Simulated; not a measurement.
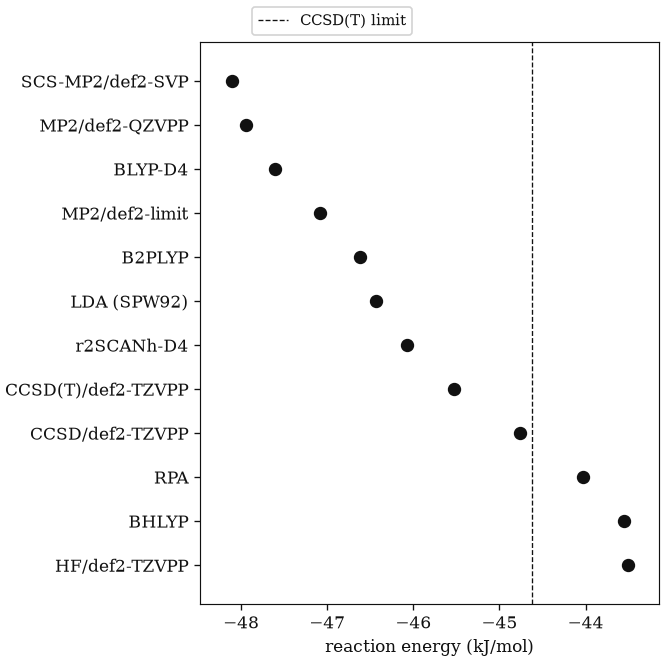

Electronic reaction energy of C₂H₆Zn (C[CH2][ZnH]) + C₂H₇N (CNC) → C₂H₇NZn (C[N](C)[ZnH]) + C₂H₆ (CC) (SMILES in brackets) at several levels (functionals in def2-TZVPP unless a basis is named), isolated molecules at PBE0-D4 triple-zeta geometries, minima by their frequencies, no zero-point or thermal terms. The line is frozen-core CCSD(T) at the basis limit (MP2 extrapolated from triple and quadruple zeta, plus CCSD(T) less MP2 in a smaller set). Choice of cores on heavy atoms: Zn/Cu 3s3p. B2PLYP and RPA hold a correlation term that converges slowly with the basis, so part of the distance to the limit is basis error. No dispersion term is added to B2PLYP and BHLYP. The distance of SCS-MP2/def2-SVP, MP2/def2-QZVPP, CCSD(T)/def2-TZVPP and CCSD/def2-TZVPP to the limit includes basis error.

Question: What do zero-point energy and temperature add?

Answer: Zero-point change −2.0 kJ/mol; at 298.15 K and 1 bar the CCSD(T) limit plus thermal terms gives an enthalpy of reaction of −45.6 and a free energy of −40.3 kJ/mol (harmonic PBE0-D4 modes, ideal gas).

Question: What range do the values span, the line included?

Answer: From −48.1 kJ/mol (SCS-MP2/def2-SVP) to −43.5 kJ/mol (HF/def2-TZVPP).

Known limits of this run: no scalar relativity up to krypton.
